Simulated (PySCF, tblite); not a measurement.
**C5H7FGe: geometry, infrared bands and NMR shifts**

What infrared bands and NMR shifts should C5H7FGe (`C#[C][Ge@@H]([F])[CH2]C=C`) show?

The runs use tblite 0.8.0 and PySCF 2.14.0, with density-fitted response routines of our own; the level of theory stands in each step. All values are computed, except where a source is named. Atoms count from 0, in the outputs and in this text.

### Step 1. Starting geometry

14 atoms, charge 0, multiplicity 1; geometry from: force field or distance geometry start.

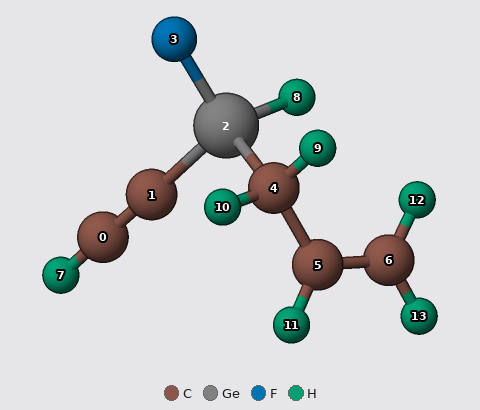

As it starts; carbon brown, germanium grey, fluorine blue, hydrogen teal, atoms numbered; sticks join atoms by distance.

### Step 2. Relaxing the molecule with GFN2-xTB

The job: settings as JSON, then the geometry in Å.

```
{"job": {"kind": "relax", "xc": "GFN2-xTB", "basis": "xTB"}, "charge": 0, "multiplicity": 1}
C      2.940000    -0.673100    -0.980500
C      2.031500    -0.664000    -0.182500
Ge     0.637400    -0.667500     1.096800
F      1.298100    -0.564800     2.704900
C     -0.523500     0.878000     0.787300
C     -1.092800     0.845600    -0.612100
C     -2.009600    -0.047300    -0.974000
H      3.723500    -0.667000    -1.684000
H     -0.194200    -1.969800     0.950900
H     -1.347100     0.891300     1.532600
H      0.082700     1.797900     0.905300
H     -0.763500     1.585800    -1.329000
H     -2.376400    -0.793000    -0.256500
H     -2.406800    -0.042300    -1.981300
```

The run is started by

```sh
> OMP_NUM_THREADS=1 python probes_run.py task.json out
```

This one command runs all jobs of the session in turn.

Output:

```text
step      E/eV     max force
  0    -567.33254    1.058
  1    -567.36358    2.251
  2    -567.39529    0.837
  3    -567.41098    0.464
  4    -567.42067    0.271
  5    -567.43138    0.304
  6    -567.44486    0.259
  7    -567.45013    0.210
  8    -567.45303    0.091
  9    -567.45437    0.085
 10    -567.45573    0.096
 11    -567.45716    0.109
 12    -567.45846    0.093
 13    -567.45934    0.089
 14    -567.45993    0.064
 15    -567.46049    0.081
 16    -567.46113    0.072
 17    -567.46180    0.090
 18    -567.46250    0.095
 19    -567.46328    0.095
 20    -567.46424    0.111
 21    -567.46534    0.100
 22    -567.46646    0.087
 23    -567.46763    0.100
 24    -567.46925    0.161
 25    -567.47174    0.213
 26    -567.47497    0.194
 27    -567.47781    0.102
 28    -567.47940    0.065
 29    -567.48027    0.088
 30    -567.48111    0.106
 31    -567.48201    0.098
 32    -567.48285    0.082
 33    -567.48355    0.077
 34    -567.48418    0.078
 35    -567.48483    0.068
 36    -567.48544    0.057
 37    -567.48593    0.050
 38    -567.48639    0.066
 39    -567.48698    0.092
 40    -567.48775    0.104
 41    -567.48856    0.086
 42    -567.48919    0.058
 43    -567.48966    0.060
 44    -567.49019    0.073
 45    -567.49094    0.103
 46    -567.49182    0.103
 47    -567.49263    0.065
 48    -567.49329    0.080
 49    -567.49398    0.125
 50    -567.49487    0.121
 51    -567.49668    0.104
 52    -567.49751    0.079
 53    -567.49835    0.065
 54    -567.49896    0.065
 55    -567.49970    0.064
 56    -567.50044    0.081
 57    -567.50087    0.060
 58    -567.50151    0.088
 59    -567.50191    0.058
 60    -567.50235    0.042
 61    -567.50255    0.043
 62    -567.50286    0.054
 63    -567.50312    0.044
 64    -567.50342    0.046
 65    -567.50374    0.050
 66    -567.50412    0.063
 67    -567.50461    0.065
 68    -567.50520    0.071
 69    -567.50581    0.059
 70    -567.50634    0.074
 71    -567.50683    0.070
 72    -567.50740    0.073
 73    -567.50810    0.077
 74    -567.50874    0.069
 75    -567.50889    0.069
 76    -567.50930    0.064
 77    -567.50958    0.046
 78    -567.51003    0.030
 79    -567.51057    0.082
 80    -567.51122    0.090
 81    -567.51183    0.092
 82    -567.51245    0.061
 83    -567.51316    0.061
 84    -567.51402    0.088
 85    -567.51477    0.073
 86    -567.51516    0.068
 87    -567.51523    0.050
 88    -567.51536    0.046
 89    -567.51544    0.026
 90    -567.51552    0.017
 91    -567.51570    0.031
 92    -567.51575    0.026
 93    -567.51579    0.012
 94    -567.51581    0.011
 95    -567.51584    0.013
 96    -567.51586    0.013
 97    -567.51588    0.013
 98    -567.51590    0.011
 99    -567.51592    0.014
100    -567.51594    0.022
101    -567.51596    0.022
102    -567.51598    0.014
103    -567.51599    0.006
```

Relaxation path: (not every step is listed)

```
step  energy from step 0 (eV)  largest force (eV/Å)
   0                   0.0000                1.0582
   1                  -0.0310                2.2515
   2                  -0.0628                0.8371
   3                  -0.0784                0.4645
   4                  -0.0881                0.2709
   5                  -0.0988                0.3038
   6                  -0.1123                0.2587
   7                  -0.1176                0.2104
   8                  -0.1205                0.0911
  17                  -0.1293                0.0904
  26                  -0.1424                0.1942
  35                  -0.1523                0.0681
  44                  -0.1576                0.0732
  53                  -0.1658                0.0648
  62                  -0.1703                0.0537
  71                  -0.1743                0.0696
  80                  -0.1787                0.0897
  89                  -0.1829                0.0257
  98                  -0.1834                0.0108
  99                  -0.1834                0.0142
 100                  -0.1834                0.0218
 101                  -0.1834                0.0223
 102                  -0.1834                0.0142
 103                  -0.1834                0.0058
```

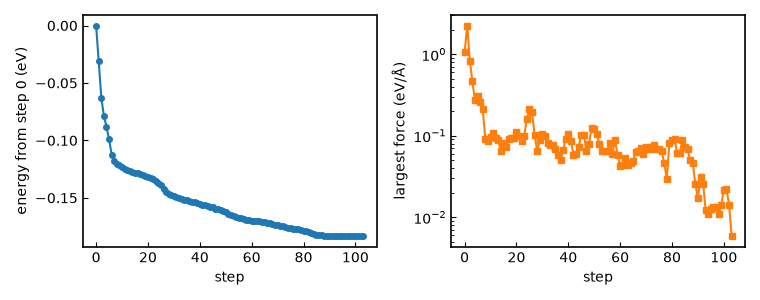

Energy and largest force along the relaxation.

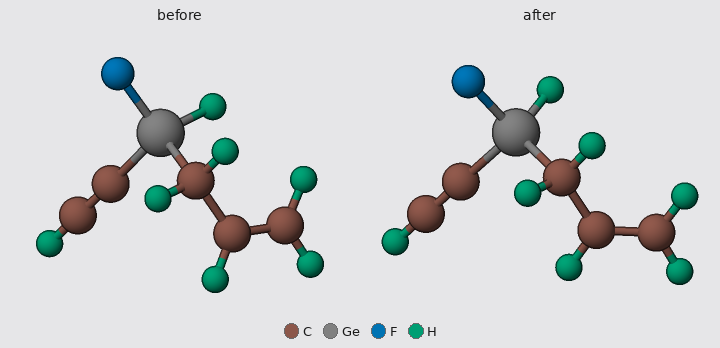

Before and after, at one scale.

Close pairs (by a distance rule), those that changed most:

```
  bond  before (Å)  after (Å)  change (Å)
Ge2–H8       1.552      1.511      -0.041
Ge2–C4       1.958      1.995      +0.037
 C4–C5       1.511      1.487      -0.024
Ge2–F3       1.742      1.763      +0.022
 C4–H9       1.111      1.091      -0.020
C6–H12       1.098      1.078      -0.020
C1–Ge2       1.892      1.909      +0.017
C4–H10       1.108      1.093      -0.015
```

The end geometry stands in the next job.

### Step 3. Vibrational analysis with GFN2-xTB

The job: settings as JSON, then the geometry in Å.

```
{"job": {"kind": "ir", "xc": "GFN2-xTB", "basis": "xTB"}, "charge": 0, "multiplicity": 1}
C      3.167276    -0.599029    -0.916468
C      2.240101    -0.676925    -0.154230
Ge     0.755376    -0.737526     1.043797
F      1.456668    -0.345300     2.613158
C     -0.613260     0.676810     0.717376
C     -1.142643     0.642707    -0.671644
C     -2.373494     0.284514    -0.990436
H      3.984317    -0.542726    -1.579260
H      0.302418    -2.164123     1.252968
H     -1.417147     0.552868     1.444679
H     -0.115111     1.630068     0.913517
H     -0.438274     0.924834    -1.444677
H     -3.092179    -0.002999    -0.239839
H     -2.714727     0.266748    -2.011108
```

Output:

```text
mode    cm-1     km/mol
  1      27.8      1.31
  2      63.5      1.60
  3      81.3      0.77
  4     121.5      5.84
  5     132.4      7.21
  6     217.7      7.78
  7     257.5     21.69
  8     280.2     17.99
  9     390.0      5.56
 10     457.4    123.81
 11     490.9     55.88
 12     527.8     41.01
 13     592.0    113.41
 14     620.3     68.96
 15     677.4     42.85
 16     679.7     36.12
 17     684.9     55.73
 18     777.3     88.00
 19     889.3     15.58
 20     946.8     12.31
 21    1012.2     10.52
 22    1040.2     17.25
 23    1151.9     37.63
 24    1178.4      2.71
 25    1290.7      3.67
 26    1403.9      3.53
 27    1429.2      2.74
 28    1707.8     23.93
 29    1893.3    384.97
 30    2181.6     28.14
 31    2935.1     19.97
 32    2966.1     18.11
 33    3042.8     34.62
 34    3095.8     23.35
 35    3128.6     40.41
 36    3340.4      0.76
```

The strongest bands and the atoms that carry them (share of the mass-weighted mode):

```
cm⁻¹  km/mol                                atoms
 457   123.8                    F3 67 %, Ge2 16 %
 491    55.9  C0 24 %, C1 20 %, Ge2 19 %, C4 11 %
 592   113.4                              H8 82 %
 620    69.0                              H8 82 %
 677    42.9                     H7 69 %, C0 14 %
 685    55.7            H7 36 %, C4 13 %, C5 11 %
 777    88.0           H10 27 %, C4 27 %, H9 24 %
1893   385.0                              H8 98 %
```

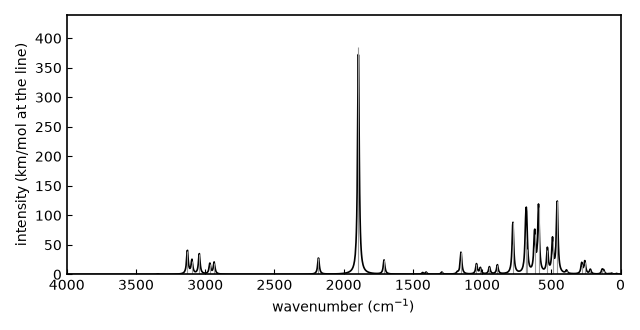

The infrared spectrum from these modes, unscaled. Lines are broadened to a width of 14 cm⁻¹ (Lorentzian).

### Step 4. Shielding tensors: PBE0/pcSseg-1

Settings changed since step 3:

```diff
@@ -1,2 +1,2 @@
-{"job": {"kind": "ir", "xc": "GFN2-xTB", "basis": "xTB"}, "charge": 0, "multiplicity": 1}
+{"job": {"kind": "nmr", "xc": "PBE0", "basis": "pcSseg-1"}, "charge": 0, "multiplicity": 1}
 C      3.167276    -0.599029    -0.916468
```

Method: GIAO PBE0/pcSseg-1 NMR shielding, non-relativistic, gas phase.

Output:

```text
coarse grid: 55920 points
cycle   1  E = -2370.5357739438  dE = -7.089e-03  |g| = 1.138e+00  |ddm| = 3.673e+00
cycle   2  E = -2370.3721054245  dE =  1.637e-01  |g| = 1.531e+00  |ddm| = 1.731e+00
cycle   3  E = -2370.6792513494  dE = -3.071e-01  |g| = 2.379e-01  |ddm| = 1.136e+00
cycle   4  E = -2370.6873925167  dE = -8.141e-03  |g| = 7.901e-02  |ddm| = 2.024e-01
cycle   5  E = -2370.6881941864  dE = -8.017e-04  |g| = 3.470e-02  |ddm| = 6.601e-02
cycle   6  E = -2370.6884827294  dE = -2.885e-04  |g| = 6.735e-03  |ddm| = 2.569e-02
cycle   7  E = -2370.6884929582  dE = -1.023e-05  |g| = 1.829e-03  |ddm| = 6.605e-03
cycle   8  E = -2370.6884936828  dE = -7.246e-07  |g| = 6.366e-04  |ddm| = 1.793e-03
final grid: 118288 points
cycle   9  E = -2370.6885086334  dE =  1.469e-07  |g| = 1.111e-03  |ddm| = 1.933e-03
cycle  10  E = -2370.6885080175  dE =  6.159e-07  |g| = 1.911e-03  |ddm| = 2.351e-03
cycle  11  E = -2370.6885089421  dE = -9.245e-07  |g| = 1.098e-04  |ddm| = 1.475e-03
cycle  12  E = -2370.6885089445  dE = -2.408e-09  |g| = 2.644e-05  |ddm| = 8.875e-05
cycle  13  E = -2370.6885089446  dE = -1.655e-10  |g| = 8.834e-06  |ddm| = 2.533e-05
converged SCF energy = -2370.6885089446

GIAO shielding tensors (ppm)
atom      isotropic    diamagn.    paramagn.     s11        s22        s33       span
  0 C       83.142     259.092    -175.950     -2.526      1.531    250.420    252.946
  1 C       99.366     269.132    -169.766      1.401      4.900    291.798    290.397
  2 Ge    1339.240    2752.640   -1413.399   1237.558   1341.820   1438.343    200.785
  3 F      382.749     472.948     -90.200    363.561    382.294    402.391     38.830
  4 C      153.599     251.760     -98.161    126.633    156.719    177.444     50.811
  5 C       48.853     256.385    -207.533    -72.536     55.101    163.992    236.528
  6 C       63.482     253.291    -189.809    -49.997     83.874    156.568    206.565
  7 H       29.668      32.916      -3.248     24.400     24.644     39.961     15.561
  8 H       26.103      26.879      -0.776     20.268     20.640     37.400     17.132
  9 H       29.179      31.096      -1.918     25.208     28.327     34.002      8.794
 10 H       29.032      30.203      -1.171     24.993     27.899     34.204      9.211
 11 H       25.476      32.706      -7.230     23.099     24.012     29.316      6.218
 12 H       26.231      30.685      -4.453     22.592     25.503     30.599      8.006
 13 H       26.370      29.445      -3.075     23.227     25.267     30.617      7.389
```

Run time: 26 s. Hardware: 1 thread of Arm Neoverse V1, shared host; peak memory 0.77 GiB.

The references, computed at this level on geometries of the same kind, shield at (ppm): 1H TMS 31.72, 13C TMS 186.9, 19F CFCl3 170.9, 73Ge GeMe4 1331. Their shielding less the atom's gives the shift. The references are single molecules in the gas phase, so shifts against H2O, NH3, PH3, H3PO4 or CFCl3 are not on the usual liquid scales and can be off by tens of ppm.

```
atoms                                  environment  σ (ppm)  δ (ppm)
   C5                                    alkene CH     48.9    138.1
   C6                         terminal =CH2 carbon     63.5    123.4
   C0                       terminal alkyne carbon     83.1    103.8
   C1                                alkyne carbon     99.4     87.6
   C4                 allylic sp3 CH2 bonded to Ge    153.6     33.3
  H11                     hydrogen on an alkene CH    25.48     6.24
   H8     hydrogen on a germanium bonded to 2 C, F    26.10     5.61
  H12           hydrogen on a terminal =CH2 carbon    26.23     5.49
  H13           hydrogen on a terminal =CH2 carbon    26.37     5.35
  H10  hydrogen on an allylic sp3 CH2 bonded to Ge    29.03     2.68
   H9  hydrogen on an allylic sp3 CH2 bonded to Ge    29.18     2.54
   H7         hydrogen on a terminal alkyne carbon    29.67     2.05
  Ge2                germanium bonded to 2 C, F, H     1339       -8
   F3                        fluorine bonded to Ge    382.7   -211.8
```

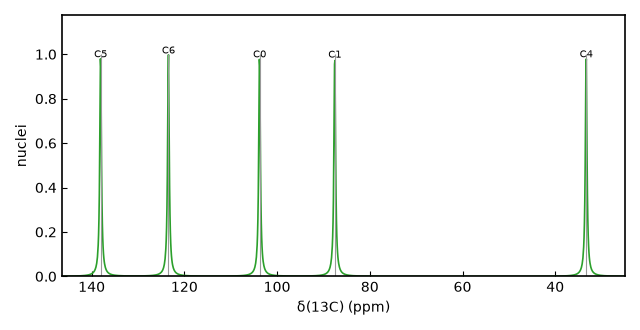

13C lines at the computed shifts, without couplings. Lines are broadened to a width of 0.42 ppm (Lorentzian).

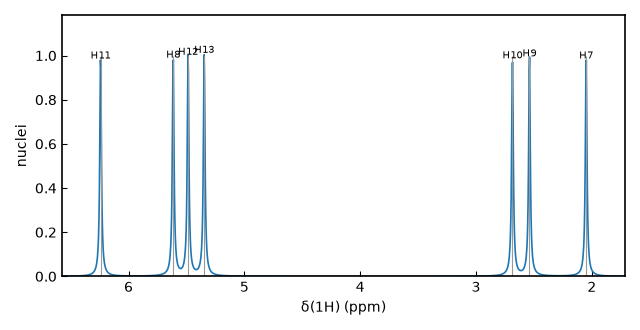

1H lines at the computed shifts, without couplings. Lines are broadened to a width of 0.02 ppm (Lorentzian).

Charges from the same density, by scheme (e):

```
atoms  Mulliken    IAO  Hirshfeld  ESP fit
   C0     -0.26  -0.17      -0.08    -0.29
   C1     -0.19  -0.32      -0.16    -0.21
  Ge2      1.05   1.10       0.49     0.73
   F3     -0.50  -0.54      -0.27    -0.37
   C4     -0.45  -0.51      -0.13    -0.46
   C5     -0.24  -0.13      -0.04     0.00
   C6     -0.14  -0.33      -0.11    -0.53
```

IAO charges:

C0 -0.17; C1 -0.32; Ge2 1.10; F3 -0.54; C4 -0.51; C5 -0.13; C6 -0.33; H7 0.21; H8 -0.09; H9 0.16; H10 0.17; H11 0.15; H12 0.14; H13 0.16

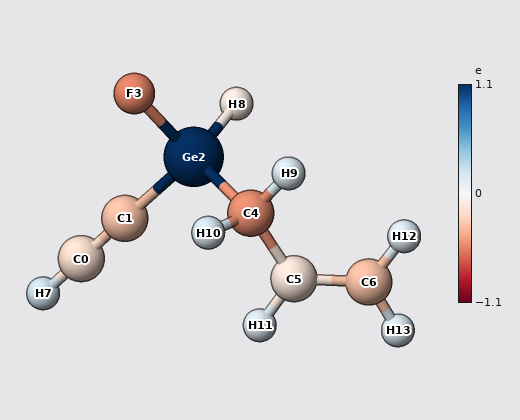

IAO charges, as colours on the atoms.

Mayer bond orders: C0–C1 2.68, C1–Ge2 0.76, Ge2–F3 0.80, Ge2–C4 0.93, C4–C5 1.01, C5–C6 1.97.

### Step 5. Outcome

```
                                 quantity                                         value
strongest single infrared mode (GFN2-xTB)                         1893 cm⁻¹, 385 km/mol
             zero-point energy (GFN2-xTB)                                 59.6 kcal/mol
   13C shifts against TMS (PBE0/pcSseg-1)           138.1, 123.4, 103.8, 87.6, 33.3 ppm
    1H shifts against TMS (PBE0/pcSseg-1)  6.24, 5.61, 5.49, 5.35, 2.68, 2.54, 2.05 ppm
73Ge shifts against GeMe4 (PBE0/pcSseg-1)                                        -8 ppm
 19F shifts against CFCl3 (PBE0/pcSseg-1)                                    -211.8 ppm
```

What this shows: Over 103 steps the energy fell by 0.183 eV; of the close pairs, Ge2–H8 changed most, 1.552 to 1.511 Å. No mode is imaginary among the 36: a minimum at this level. The strongest single mode, at 1893 cm⁻¹, moves mainly H8. GFN2-xTB is a fitted tight-binding method: band positions and strengths are rough. Its intensities can rank the bands wrongly. C5 (alkene CH) lies farthest downfield among carbon, at 138.1 ppm; as expected for a trigonal carbon in a double bond. H11 (hydrogen on an alkene CH) lies farthest downfield among hydrogen, at 6.24 ppm; a vinylic proton, deshielded by the sp2 carbon and the C=C anisotropy. At PBE0/pcSseg-1: Shielding is most anisotropic at C1 (span 290 ppm, paramagnetic term -170 ppm). Spin-orbit coupling is left out, which matters for shieldings and couplings at and beside the heavy atoms.
